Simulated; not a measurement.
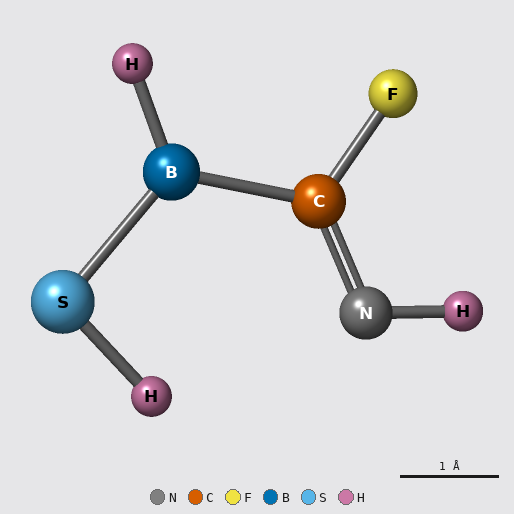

The picture shows the input geometry.

Input file:

```yaml
crystal:
  periodic: [false, false, false]
  atoms:
    - {symbol: N, position_ang: [-0.609487, 1.141188, 0.549291]}
    - {symbol: C, position_ang: [0.366225, 0.358126, 0.495796]}
    - {symbol: F, position_ang: [1.453314, 0.539888, 1.282819]}
    - {symbol: B, position_ang: [0.458435, -0.897494, -0.457478]}
    - {symbol: S, position_ang: [-0.874339, -1.263504, -1.539863]}
    - {symbol: H, position_ang: [-0.474790, 1.889450, 1.229447]}
    - {symbol: H, position_ang: [1.414390, -1.604022, -0.459198]}
    - {symbol: H, position_ang: [-1.641649, -0.220733, -1.156715]}
basis:
  gaussian: {orbitals: def2-SVP}
hamiltonian: {xc: {name: r2SCAN}, dispersion: rvv10}
md: {timestep: 0.5 fs, n_steps: 20, ensemble: nve, temperature: 500, initial_velocities: maxwell_boltzmann, seed: 408}
```

It was started with:

```sh
dft run in.yaml --threads 2 --pin off --events-out ev --progress --plain --max-ram 4352MiB
```

Output (its end):

```
mean field -16790.78075108 eV, -617.0498114024 hartree, gradient 1.9e-5 eV, S^2 0.000000; 1 other end points of the search recorded, 0 dependent functions left out
the calculation of the forces begins
reference -16790.78075913 eV, -617.0498116979 hartree; 23, 23 occupied and 66, 66 virtual orbitals, 1011 factors
md step    20: t =    10.00 fs  T =   151.5 K  F+E_penalty+E_count = -16790.78075108 eV  E_kin = 0.117528 eV  conserved = -16790.66322282 eV  (30 SCF iters)
Total energy: -16790.78075913 eV, -617.0498116979 hartree
Atom 0 at    -0.632234     1.148486     0.559915 Å, force     0.785855    -0.299373    -0.098352 eV/Å
Atom 1 at     0.381376     0.379648     0.475033 Å, force    -0.773740    -0.196502    -0.132269 eV/Å
Atom 2 at     1.439807     0.529983     1.271583 Å, force     0.791171     0.418361     0.618410 eV/Å
Atom 3 at     0.511623    -0.897421    -0.442700 Å, force    -1.746806    -0.696212    -0.730923 eV/Å
Atom 4 at    -0.872849    -1.260329    -1.542476 Å, force    -0.643391     1.264940     1.016442 eV/Å
Atom 5 at    -0.439912     1.865106     1.276641 Å, force    -0.202629    -0.024592    -0.044626 eV/Å
Atom 6 at     1.251054    -1.842760    -0.401895 Å, force     0.639798     0.503033     0.131967 eV/Å
Atom 7 at    -1.740869    -0.230587    -1.025032 Å, force     1.149741    -0.969654    -0.760648 eV/Å
Dipole moment:    -0.002062     0.154959     0.121744 e Å
```

Self-consistency was reached.

Time and hardware: the run behind this (8 atoms in its input) took 1.7 min on 2 threads of Arm Neoverse V1. The host was shared with other jobs. The program was a development build.
